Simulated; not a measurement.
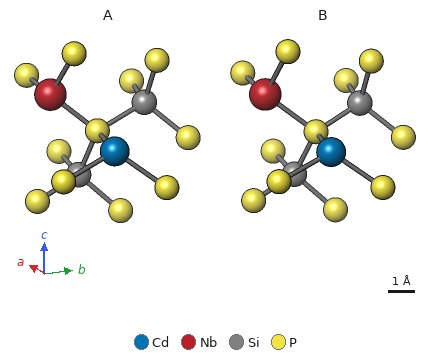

Two geometries of a defect cell of composition Cd$_{15}$NbSi$_{16}$P$_{32}$ (cell charge +1), drawn at one scale. One is the start of a relaxation, the other its converged end. Style: ball-and-stick. Shown: the atoms within 4.2 Å of the atom that moves most (axes of the cell of the calculation (origin shifted)), from a free direction.

Level of theory: DFT, PBEsol, PAW, plane waves. Set-up: plane-wave cutoff 420 eV; k-point mesh 1 × 1 × 1; mesh shifted by (0.25, 0.25, 0.25); no spin polarisation; atoms relaxed in a fixed cell; force threshold 0.03 eV/Å; at most 80 steps.

Which one is relaxed?

Answer. Structure A is the relaxed one. The atoms of the start lie slightly off their symmetric places, so part of the fall in energy undoes that. After 3 geometry steps the energy has fallen by 0.713 eV per cell of the calculation. The largest force component goes from 1.3 to 0.024 eV/Å. A P atom moves most: 0.15 Å along [1 −3 1]. Largest moves by element: P 0.15 Å, Cd 0.09 Å, Si 0.08 Å, Nb 0.03 Å. The lattice vectors keep their values. Near-neighbour distances that change, for instance: Nb–P 2.582 → 2.434 Å, P–Si 2.226 → 2.315 Å, Nb–P 2.510 → 2.431 Å, Cd–P 2.505 → 2.567 Å. Bond angles that change, for instance: Nb–P–Si 105.4° → 109.8°, Cd–P–Si 107.3° → 103.9°, P–Si–P 108.5° → 111.4°.

Limits of the set-up: the cell is charged, on a uniform background, and energies carry no finite-size correction.

Time and hardware: the PBEsol relaxation behind this (64 atoms in its input) took 6.3 s of wall time on one NVIDIA GB300 GPU, with 8 threads of Arm Neoverse V2. Command: `dft run in.yaml --threads 8 --pin off --max-ram 118750MiB --runs-dir r --events-out ev --progress --plain --backend cuda --devices 0,`. The host was shared, and the program was a development build.
